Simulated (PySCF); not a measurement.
Input

```
{"job": {"kind": "uv", "xc": "wB97X-D", "basis": "def2-SVPD", "ip": true}, "charge": 0, "multiplicity": 1}
C      0.468606    -2.254051    -0.792922
C      0.087272    -1.007371    -0.483543
O      0.946451    -0.078050     0.012294
Si     2.580630    -0.272899     0.345634
C     -1.312720    -0.438113    -0.626486
C     -1.250001     0.765906    -1.577141
C     -1.788849     0.025846     0.757295
C     -2.289875    -1.471402    -1.179550
H      1.501016    -2.587402    -0.659997
H     -0.239427    -2.979206    -1.188537
H      3.332423    -0.635767    -0.891890
H      3.025534     1.048853     0.859611
H      2.784858    -1.333301     1.376535
H     -0.544687     1.522357    -1.205684
H     -0.924794     0.456235    -2.582420
H     -2.243576     1.232213    -1.666481
H     -1.092298     0.759943     1.185643
H     -1.863286    -0.824741     1.452469
H     -2.782470     0.494260     0.680458
H     -2.370545    -2.348171    -0.519113
H     -3.291850    -1.024303    -1.266217
H     -1.990383    -1.817533    -2.180517
```

Command:

```sh
OMP_NUM_THREADS=1 python probes_run.py task.json out
```

Geometry: PBE0-D3(BJ)/def2-SVP.

The calculation used PySCF, wB97X-D/def2-SVPD, SCF density, gas phase.

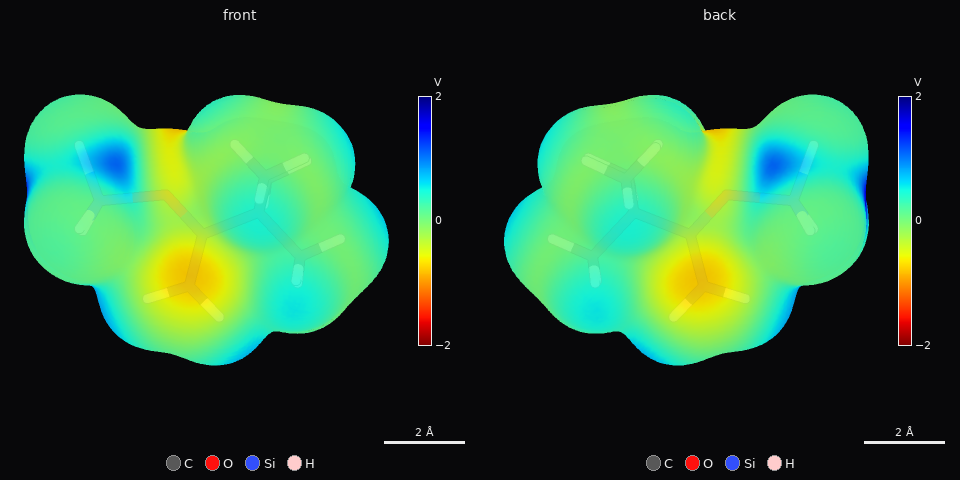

C6H14OSi. The molecular electrostatic potential painted on the density surface at 0.002 e/bohr³, seen from the front and from behind; the colour scale runs from red (negative) to blue (positive).

Question: Describe the electrostatic potential map.

Answer: The most negative region (about −0.8 V, or −18 kcal/mol for a unit charge) lies over C1 and O3, the most positive (about +1.5 V, or +35 kcal/mol for a unit charge) over Si4.

Question: How polar is the molecule by this calculation?

Answer: Its dipole moment is 0.09 D.

The TDDFT wB97X-D/def2-SVPD run behind this (22 atoms in its input) needed 5.6 min of wall time on one thread of Arm Neoverse N1, with a peak memory of 1.3 GiB. The host was shared with other jobs.
